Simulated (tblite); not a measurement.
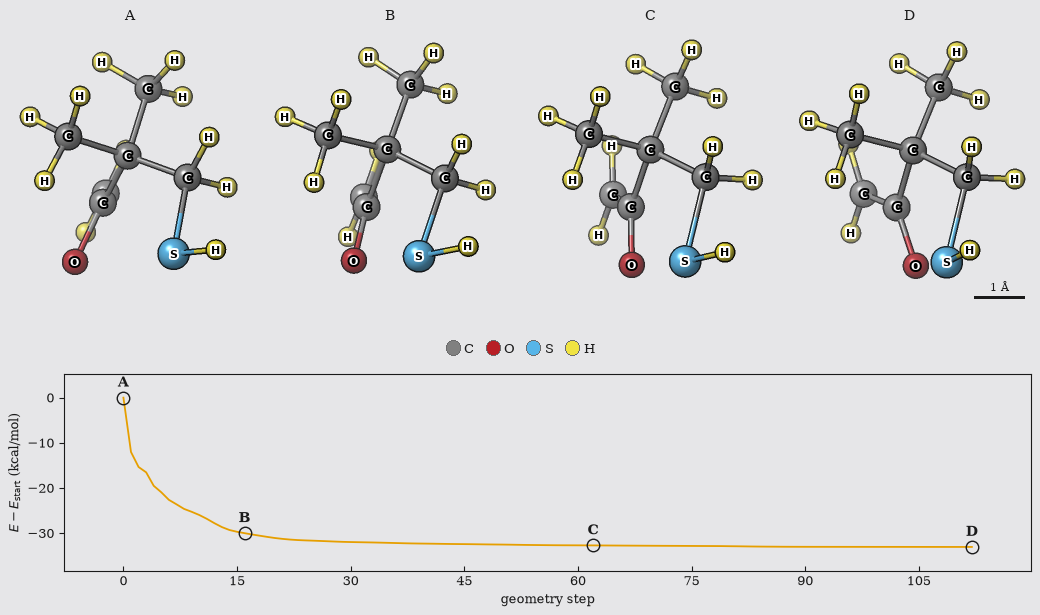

Frames of a relaxation of C6H11OS (charge −1), marked on the history of the run. The picture is a ball-and-stick view, seen from a free direction.

Computed with GFN2-xTB geometry optimisation, gas phase in tblite. 

Q: What happens along the run?

A: The energy falls by 33.0 kcal/mol in 112 geometry steps. The largest move after the best rigid fit is that of the O atom, 1.23 Å. By element the largest moves are O 1.23 Å, H 1.21 Å, C 0.46 Å, S 0.37 Å. Some distances before and after: O–S 2.978 → 2.157 Å, C–O 1.396 → 1.283 Å, C–C 1.469 → 1.551 Å, C–C 1.300 → 1.346 Å. Bond angles that change, for instance: C–S–H 105.5° → 91.6°, C–C–C 116.1° → 106.4°, C–C–C 103.1° → 110.2°. Groups turn about C–C by about 45°. From step 0 to 16: the O atom moves most (0.44 Å), energy −30.0 kcal/mol. From step 16 to 62: an H atom moves most (0.56 Å), energy −2.70 kcal/mol. From step 62 to 112: the O atom moves most (0.54 Å), energy −0.34 kcal/mol.

Time and hardware: the GFN2-xTB geometry optimisation behind this (19 atoms in its input) needed 0.81 s of wall time on one thread of Intel Xeon Platinum 8488C, with a peak memory of 0.18 GiB. The host was shared with other jobs, which can slow a run.
